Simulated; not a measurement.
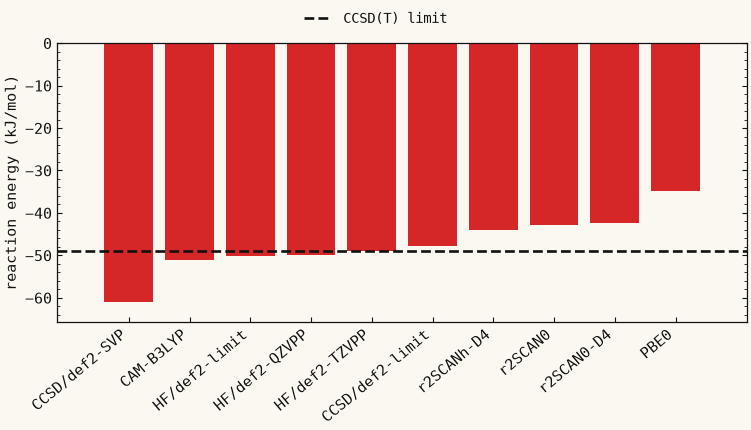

Electronic reaction energy of CH₈GaNSi (CN[SiH2][GaH2]) + CH₅N (CN) → CH₆GaN (C[NH][GaH2]) + CH₇NSi (CN[SiH3]) (SMILES in brackets) at several levels (functionals in def2-TZVPP unless a basis is named), isolated molecules at PBE0-D4 triple-zeta geometries, minima by their frequencies, no zero-point or thermal terms. The line is frozen-core CCSD(T) at the basis limit (MP2 extrapolated from triple and quadruple zeta, plus CCSD(T) less MP2 in a smaller set). No dispersion term is added to CAM-B3LYP, r2SCAN0 and PBE0. The distance of CCSD/def2-SVP to the limit includes basis error.

**What do zero-point energy and temperature add?**

Zero-point change −5.3 kJ/mol; at 298.15 K and 1 bar the CCSD(T) limit plus thermal terms gives an enthalpy of reaction of −56.3 and a free energy of −53.1 kJ/mol (harmonic PBE0-D4 modes, ideal gas).

**What range do the values span, the line included?**

From −60.9 kJ/mol (CCSD/def2-SVP) to −34.9 kJ/mol (PBE0).

Caveats: no scalar relativity up to krypton; outer-core shells are correlated without core-valence functions, which makes the correlated values less sure; one conformer of each flexible molecule.
